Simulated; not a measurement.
CH₆FOSn: several calculations on one system

### Relaxation

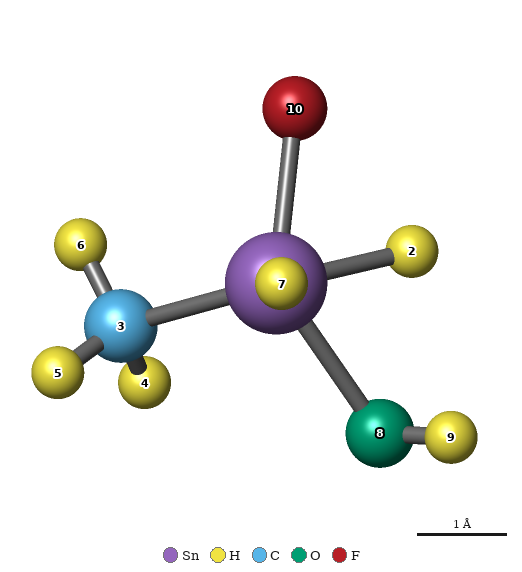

Starting structure of CH6FOSn (multiplicity 2). Style: ball-and-stick. Shown at a tilt.

The run was meant to prepare an end point of a later path (reaction) calculation, from a guessed geometry; whether the relaxed structure still is that end point isn't judged here.

Theory: UKS PBE-D4/def2-mTZVP.

Input file:
```yaml
crystal:
  periodic: [false, false, false]
  atoms:
    - { symbol: Sn, position_ang: [0.106974, 0.111591, 0.37024] }
    - { symbol: H, position_ang: [-0.408232, -1.097476, 1.555147] }
    - { symbol: C, position_ang: [2.040468, 0.08557, -0.525193] }
    - { symbol: H, position_ang: [2.321502, -0.951611, -0.741769] }
    - { symbol: H, position_ang: [2.0401, 0.65869, -1.458524] }
    - { symbol: H, position_ang: [2.764987, 0.521691, 0.171153] }
    - { symbol: H, position_ang: [-1.104469, 1.258689, -0.056376] }
    - { symbol: O, position_ang: [-0.646695, -1.713512, -0.451331] }
    - { symbol: H, position_ang: [-1.609858, -1.79255, -0.287375] }
    - { symbol: F, position_ang: [0.532622, 0.674319, 2.277729] }
magnetization:
  spin_polarized: true
  initial_magnetization: 1
basis:
  gaussian: { orbitals: def2-mTZVP }
hamiltonian:
  xc: pbe
  dispersion: d4
relax:
  f_tol: 0.03
  max_steps: 50
```

Run as
```bash
dft run input.yaml --threads 4 --pin off --max-ram 5120MiB --backend cpu --events-out ev --progress --plain --runs-dir out
```

**What does the optimiser find from here?**

The energy falls by 38.7 kcal/mol in 21 geometry steps. The largest force component goes from 0.86 to 0.0082 eV/Å. The largest move after the best rigid fit is that of H2, 1.96 Å. By element the largest moves are H 1.96 Å, F 1.44 Å, Sn 0.76 Å, O 0.26 Å, C 0.17 Å. Among the contacts that change: Sn1–H2 1.770 → 3.310 Å, H2–O8 2.112 → 0.976 Å, Sn1–O8 2.139 → 2.835 Å, Sn1–C3 2.131 → 2.187 Å. New bonds form, among them: H2–O8 (2.11 → 0.98 Å). Bonds break, among them: Sn1–H2 (1.77 → 3.31 Å), Sn1–O8 (2.14 → 2.83 Å). Among the angles between lasting bonds that change: C3–Sn1–H7 122.8° → 112.8°, Sn1–C3–H5 110.6° → 108.4°. Among other motions, groups turn about Sn1–C3 by about 20°. The run took 43 s on 4 threads of Arm Neoverse V2, with other jobs on the host, peak memory 0.2 GiB.

The structure at the end:

```xyz
10

Sn    0.3661    0.4245    1.0104
H    -0.8196   -2.5962    0.3574
C     2.0405    0.0908   -0.3570
H     2.2855   -0.9755   -0.4125
H     1.7522    0.4537   -1.3527
H     2.8964    0.6617    0.0216
H    -1.0386    1.1349    0.2104
O    -0.7708   -1.8407   -0.2588
H    -1.7047   -1.6042   -0.4180
F     1.0305    2.0063    2.0531
```

After the run, drawn alike:

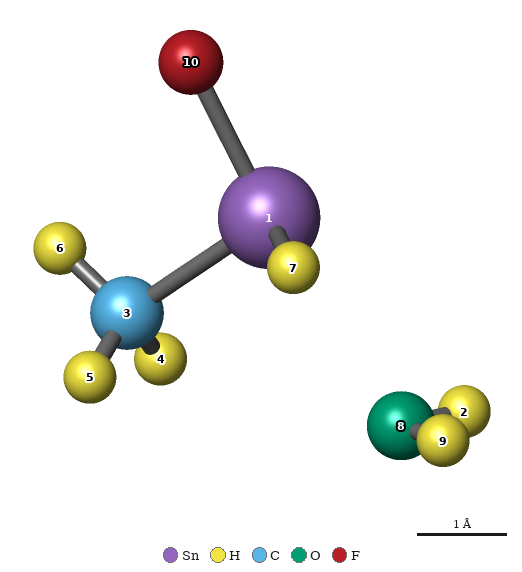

### Relaxation

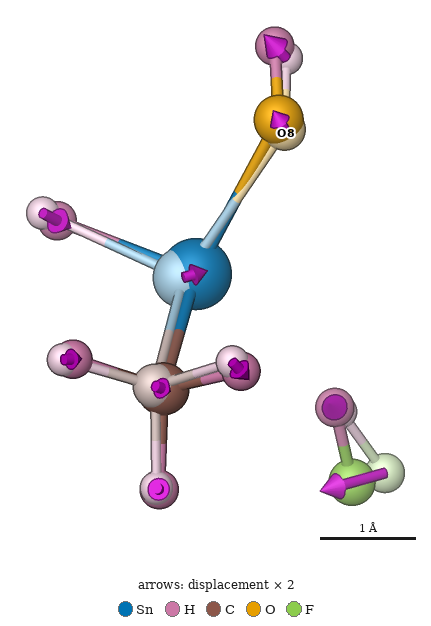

This is a relaxation of CH6FOSn (multiplicity 2). The starting structure is drawn faded, the final one solid; purple arrows show the displacements, magnified 2 times. The two geometries are superimposed by the best rigid fit.

The picture is a ball-and-stick view, seen from a free direction.

The run was meant to prepare an end point of a later path (reaction) calculation, from a guessed geometry; whether the relaxed structure still is that end point isn't judged here.

These are results of UKS PBE-D4/def2-mTZVP, not measurements.

Input
```yaml
crystal:
  periodic: [false, false, false]
  atoms:
    - { symbol: Sn, position_ang: [0.025353, 0.024908, -0.047711] }
    - { symbol: H, position_ang: [-0.068121, 0.072079, 2.887455] }
    - { symbol: C, position_ang: [2.057171, -0.015215, -0.819134] }
    - { symbol: H, position_ang: [2.354447, -1.066576, -0.914534] }
    - { symbol: H, position_ang: [2.072205, 0.473525, -1.80263] }
    - { symbol: H, position_ang: [2.7435, 0.503812, -0.139362] }
    - { symbol: H, position_ang: [-1.012531, 1.226523, -0.820092] }
    - { symbol: O, position_ang: [-0.646696, -1.780411, -0.663671] }
    - { symbol: H, position_ang: [-1.622629, -1.845745, -0.62569] }
    - { symbol: F, position_ang: [0.134701, 0.1625, 3.79907] }
magnetization:
  spin_polarized: true
  initial_magnetization: 1
basis:
  gaussian: { orbitals: def2-mTZVP }
hamiltonian:
  xc: pbe
  dispersion: d4
relax:
  f_tol: 0.03
  max_steps: 50
output:
  orbitals: {}
```

Run as
```bash
dft run input.yaml --threads 4 --pin off --max-ram 5120MiB --backend cpu --events-out ev --progress --plain --runs-dir out
```

### Describe the change and its energy.

The energy falls by 2.58 kJ/mol in 11 geometry steps. Largest force component: 0.49 eV/Å at the start, 0.023 eV/Å at the end. F10 moves most after the best rigid fit: 0.43 Å. Largest moves by element: F 0.43 Å, H 0.25 Å, Sn 0.15 Å, O 0.14 Å, C 0.13 Å. Some distances before and after: H2–F10 0.938 → 0.953 Å. The run took 23 s on 4 threads of Arm Neoverse V2, on a shared host, peak memory 0.2 GiB.

Limits of the set-up: the start holds two separate molecules, 2.9 Å apart at their closest, whose relative position is a soft coordinate.

### Path

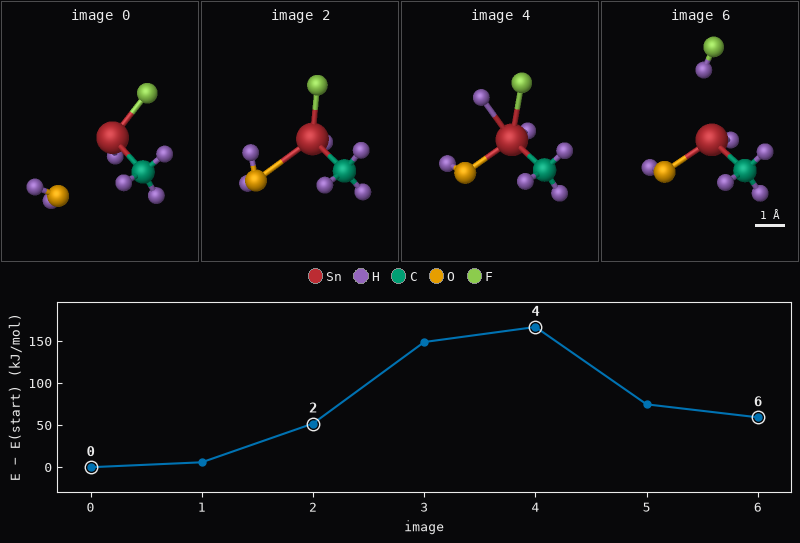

A nudged-elastic-band calculation for CH6FOSn (multiplicity 2), made up at the start of CH₄FSn and H₂O. Images are numbered from 0 (start) to 6 (end). A ball-and-stick model, seen from a free direction.

All numbers below come from UKS PBE-D4/def2-mTZVP. Set-up: 5 movable images; climbing image; force threshold 0.03 eV/Å; iteration limit 60; starting path through a guess of the saddle point.

Question: Describe the mechanism and the energy profile.

Answer: The highest point, image 4, lies 166.9 kJ/mol above the start and 107.5 kJ/mol above the end; the end is at +59.4 kJ/mol relative to the start. Breaking: H–O (0.98 → 3.98 Å), F–Sn (2.01 → 3.51 Å). Forming: F–H (5.24 → 0.95 Å), O–Sn (2.83 → 2.02 Å). The band converged in 21 iterations, with a climbing image at the top. At the top, the vibrational analysis gives one imaginary mode (402i cm⁻¹), as a transition state must have.

Limits of the set-up: the start holds two separate molecules, 2.8 Å apart at their closest, whose relative position is a soft coordinate.

The run took 3.2 min on 4 threads of Arm Neoverse V2, on a shared host, peak memory 0.23 GiB.
